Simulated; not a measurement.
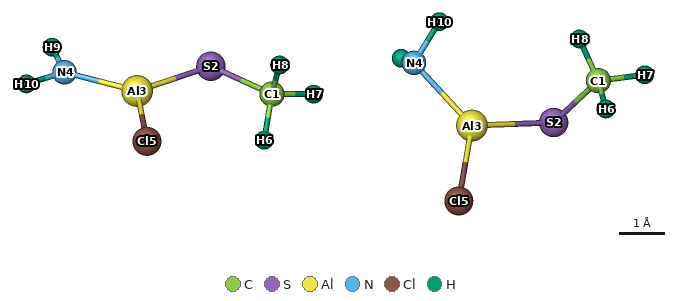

Two geometries of CH₅AlClNS, drawn at one scale. One is the start of a relaxation, the other its converged end. A ball-and-stick model, seen at a tilt.

Computed with UKS PBE-D4/STO-3G. Settings: collinear spin; force threshold 0.02 eV/Å; at most 50 steps.

### Which one is relaxed?

The left one is the relaxed one. The run was meant to prepare an end point of a later path (hydrogen shift) calculation, from a guessed geometry; whether the relaxed structure still is that end point isn't judged here. After 24 accepted moves (25 points after the start) the energy has fallen by 1.353 eV. The largest force component goes from 3.7 to 0.015 eV/Å. The line search rejected the trial step at point 21 of the run, counted from 0. The forces were under the threshold at step 23 (counted from 0), but the run went on from there. The largest move after the best rigid fit is that of H10, 2.14 Å. Largest moves by element: H 2.14 Å, Cl 1.52 Å, S 1.27 Å, Al 0.78 Å, N 0.52 Å, C 0.42 Å. Among the contacts that change: Al3–N4 1.905 → 1.730 Å, S2–Al3 2.253 → 2.111 Å, Al3–Cl5 2.235 → 2.098 Å, C1–H8 1.045 → 1.109 Å. Bond angles that change, for instance: Al3–N4–H9 103.0° → 125.6°, Al3–N4–H10 105.7° → 125.0°, H9–N4–H10 100.4° → 109.5°. Among other motions, groups turn about S2–Al3 by about 85°.

Limits of the set-up: STO-3G is a minimal basis, so the numbers are rough.

Time and hardware: the PBE-D4/STO-3G relaxation behind this (10 atoms in its input) took 1.9 min of wall time on one thread of Arm Neoverse V1, with a peak memory of 0.2 GiB. The command was `dft run input.yaml --threads 1 --pin off --max-ram 2048MiB --backend cpu --events-out ev --progress --plain --runs-dir out`. The host was shared with other jobs. The program was a development build.
